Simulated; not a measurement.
```xyz
6
Lattice="3.2272 0.0000 0.0000 -1.6136 2.7948 0.0000 0.0000 0.0000 24.0544" Properties=species:S:1:pos:R:3 pbc="T T T"
W     0.0000    0.0000    6.0927
S     0.0000    1.8632    7.6856
S     1.6136    0.9316    4.5001
W    -0.8068    1.3974   12.8501
Se    0.8068    2.3290   14.5344
Se    0.8068    2.3290   11.1658
```

A point of a scan over the structure, not its minimum; not relaxed (largest force 0.5 eV/Å); PAW files of the earlier set (soft_1).

Method: DFT PBE+D3(BJ), scalar-relativistic, plane waves, PAW.

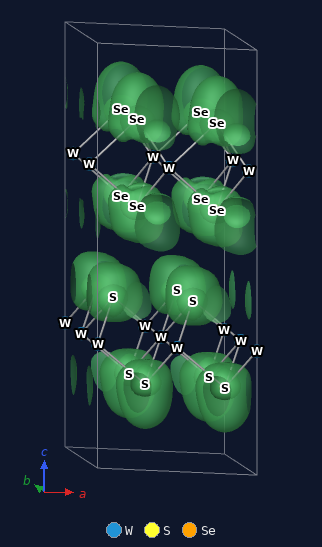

WSeS (slab). Isosurface of the ELF at 0.7 (green), seen slightly off an axis. Only the valence region is drawn (cores and ρ < 0.01 e/Å³ removed). Sticks mark near contacts.

Core electrons are frozen (PAW), and the valence fields are smoothed inside the atomic spheres.

Q: Describe the localisation domains.

A: The ELF exceeds this value in two regions wrapped around S (the valence shell of each) and two regions wrapped around Se (the valence shell of each), counted in one cell of 6 atoms. Counts are for one cell; the picture repeats the cell along the surface. Along the contacts the grid gives the following. W–S (2.45 Å): the ELF peaks at about 0.85 in the valence shell of S, 0.8 Å from its nucleus, and is about 0.40 at the midpoint. W–Se (2.51 Å): the ELF is about 0.50 at the midpoint.

Run time: the PBE+D3(BJ) single point behind this (6 atoms in its input) took 66 s on one thread of Arm Neoverse V1, with a peak memory of 0.58 GiB. The command was `dft run input.yaml --threads 1 --pin off --max-ram 3072MiB --backend cpu --events-out ev --progress --plain --runs-dir out`. The host was shared, and the program was a development build.
